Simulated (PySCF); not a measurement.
```yaml
atoms:
  - { symbol: O, position_ang: [2.6833, 0.2740, 1.2016] }
  - { symbol: C, position_ang: [2.5543, 0.0254, 0.0353] }
  - { symbol: Ge, position_ang: [0.7529, -0.1674, -0.8128] }
  - { symbol: N, position_ang: [-0.4524, 0.2042, 0.4769] }
  - { symbol: Si, position_ang: [-2.1832, 0.0858, 0.4223] }
  - { symbol: H, position_ang: [3.4493, -0.1120, -0.6037] }
  - { symbol: H, position_ang: [0.5598, 0.7800, -1.9738] }
  - { symbol: H, position_ang: [0.5710, -1.5582, -1.3905] }
  - { symbol: H, position_ang: [-0.0409, 0.2729, 1.3956] }
  - { symbol: H, position_ang: [-2.6483, 0.6872, 1.6714] }
  - { symbol: H, position_ang: [-2.6206, 0.8200, -0.7669] }
  - { symbol: H, position_ang: [-2.6239, -1.3125, 0.3186] }
```

Geometry: GFN2-xTB.

Computed with PySCF, CAM-B3LYP/def2-SVPD, SCF density, gas phase.

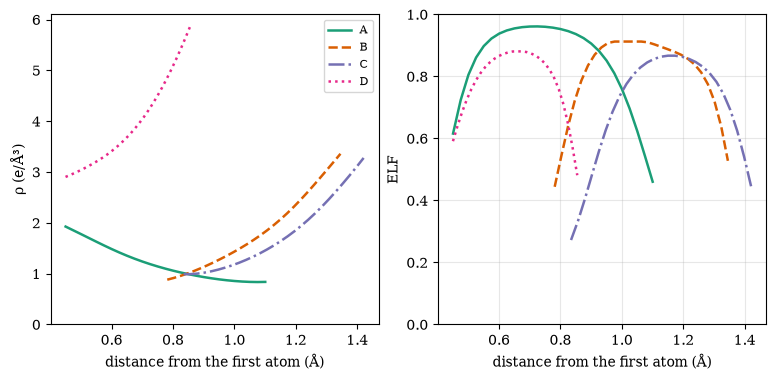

CH$_{7}$GeNOSi. Electron density and ELF along straight lines between neighbouring atoms. The curves leave out the atomic cores.

Question: Which curve belongs to which contact (C–Ge, C–O, Ge–N and Si–N)? The first atom named is at distance zero.

Answer: Curve A: C–Ge (2.00 Å): the density is about 0.86 e/Å³ at the midpoint; the ELF peaks at about 0.95 in the valence shell of C, 0.7 Å from its nucleus, and is about 0.75 at the midpoint. Curve B: Si–N (1.74 Å): ρ at the midpoint is about 1.1 e/Å³; the ELF peaks at about 0.90 between the atoms (a polar covalent bond). Curve C: Ge–N (1.80 Å): ρ at the midpoint is about 1 e/Å³; the ELF peaks at about 0.85 in the valence shell of N, 0.7 Å from its nucleus, and is about 0.50 at the midpoint. Curve D: C–O (1.20 Å): ρ is about 3.4 e/Å³ halfway; the ELF peaks at about 0.90 between the atoms (a multiple bond).

Timing: the TDDFT CAM-B3LYP/def2-SVPD run behind this (12 atoms in its input) took 35 s of wall time on one thread of Arm Neoverse V1, with a peak memory of 0.79 GiB. The host was shared with other jobs, which can slow a run.
